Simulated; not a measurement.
# Run report: CH9NOSi, molecular dynamics

The run: molecular dynamics of CH9NOSi. Method and program: UKS BHLYP/STO-3G.

It belongs to a series of runs on one base structure; here: dynamics from the start.

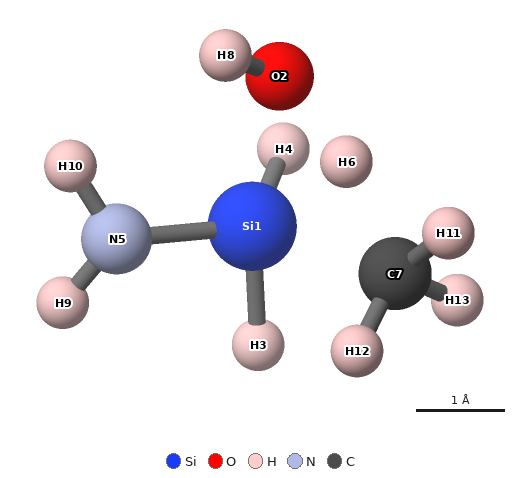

The starting structure (ball-and-stick view, seen at a tilt; atoms are numbered from 1 in the order of the input). Bond lengths as drawn: C–H 1.08 to 1.10 Å, H–N 1.01 Å, H–O 0.96 Å, H–Si 1.46 to 1.48 Å and N–Si 1.73 Å.

**Input file**
```yaml
crystal:
  periodic: [false, false, false]
  atoms:
    - { symbol: Si, position_ang: [-0.1347, -0.8368, -0.0942] }
    - { symbol: O, position_ang: [-1.5081, 0.6207, 0.4282] }
    - { symbol: H, position_ang: [0.982, -1.6133, -0.6894] }
    - { symbol: H, position_ang: [-1.3227, -1.5009, -0.6119] }
    - { symbol: "N", position_ang: [0.4135, -0.8326, 1.5425] }
    - { symbol: H, position_ang: [-0.5963, 1.0266, -0.3686] }
    - { symbol: C, position_ang: [0.5197, 0.9179, -1.2022] }
    - { symbol: H, position_ang: [-1.4655, 1.0273, 1.292] }
    - { symbol: H, position_ang: [1.104, -1.5125, 1.8113] }
    - { symbol: H, position_ang: [-0.2525, -0.7009, 2.2853] }
    - { symbol: H, position_ang: [0.2097, 1.96, -1.3556] }
    - { symbol: H, position_ang: [1.5431, 0.9717, -0.8484] }
    - { symbol: H, position_ang: [0.508, 0.4728, -2.189] }
magnetization:
  spin_polarized: true
basis:
  gaussian: { orbitals: STO-3G }
hamiltonian:
  xc: bhlyp
md:
  timestep: 0.5
  n_steps: 150
  ensemble: nve
  temperature: 600.0
  initial_velocities: maxwell_boltzmann
  seed: 792035
```

Run as:
```bash
dft run input.yaml --threads 1 --pin off --max-ram 2048MiB --backend cpu --events-out ev --progress --plain --runs-dir out
```

**The program's output**
```
Error: YAML parse error: error: line 22 column 7: hamiltonian.xc: unknown variant `bhlyp`, expected one of `lda`, `lda-pw`, `pw92`, `pbe`, `pbesol`, `rpbe`, `revpbe`, `blyp`, `pbe0`, `revpbe0`, `b3lyp`, `b3lyp5`, `hse06`, `wpbeh`, `hiss`, `lc_wpbe`, `cam_b3lyp`, `hf`, `r2scan`, `r2scanh`, `r2scan0`, `r2scan50`
  --> <input>:22:7
   |
20 |   gaussian: { orbitals: STO-3G }
21 | hamiltonian:
22 |   xc: bhlyp
   |       ^ hamiltonian.xc: unknown variant `bhlyp`, expected one of `lda`, `lda-pw`, `pw92`, `pbe`, `pbesol`, `rpbe`, `revpbe`, `blyp`, `pbe0`, `revpbe0`, `b3lyp`, `b3lyp5`, `hse06`, `wpbeh`, `hiss`, `lc_wpbe`, `cam_b3lyp`, `hf`, `r2scan`, `r2scanh`, `r2scan0`, `r2scan50`
23 | md:
24 |   timestep: 0.5
   |
```

**Outcome**

| quantity | value |
| --- | --- |
| outcome | refused by the program |
| hardware | 1 CPU thread, shared host |

**What went wrong**

The program refused the input: “YAML parse error: error: line 22 column 7: hamiltonian.xc: unknown variant `bhlyp`, expected one of `lda`, `lda-pw`, `pw92`, `pbe`, `pbesol`, `rpbe`, `revpbe`, `blyp`, `pbe0`, `revpbe0`, `b3lyp`, `b3lyp5`, `hse06`, `wpbeh`, `hiss`, `lc_wpbe`, `cam_b3lyp`, `hf`, `r2scan`, `r2scanh`, `r2scan0`, `r2scan50` --> …”

The BHLYP/STO-3G dynamics run behind this (13 atoms in its input) lasted 0.01 s of wall time on one thread (processor not recorded). The program was a development build.
